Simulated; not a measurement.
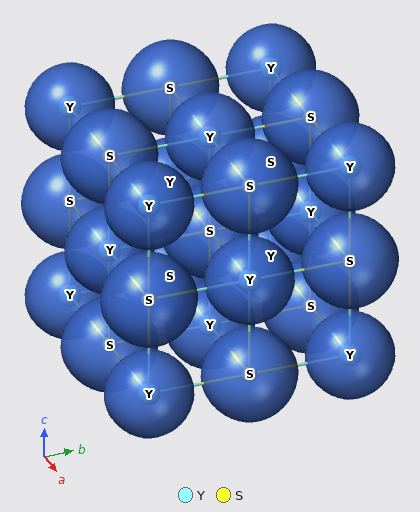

Figure 1: YS. Isosurface of the valence charge density (pseudo) at 0.3 e/Å³ (blue), seen at an oblique angle. Sticks mark near contacts.

Space group Fm-3m; a structure generated by program, which may or may not match a known phase; computed without spin polarisation.

Computed with an electronic-structure code, DFT PBE, scalar-relativistic, plane waves, PAW.

In a PAW calculation such maps are meaningful between the atoms, not at the nuclei.

### What does this surface tell about the bonding?

At this value the density breaks into separate islands; it holds about 75 % of the electrons treated as valence (semicore included). It bridges none of the near contacts. It is pinched off along the sampled Y–S (2.76 Å) contacts. On the grid the lowest density along these lines, outside the cores, is 0.25 e/Å³ (Y–S, 2.76 Å).

Cost: the PBE single point behind this (2 atoms in its input) took 21 s of wall time on one thread of Intel Xeon at 2.7 GHz, with a peak memory of 0.43 GiB. The host was shared with other jobs. The program was a development build.
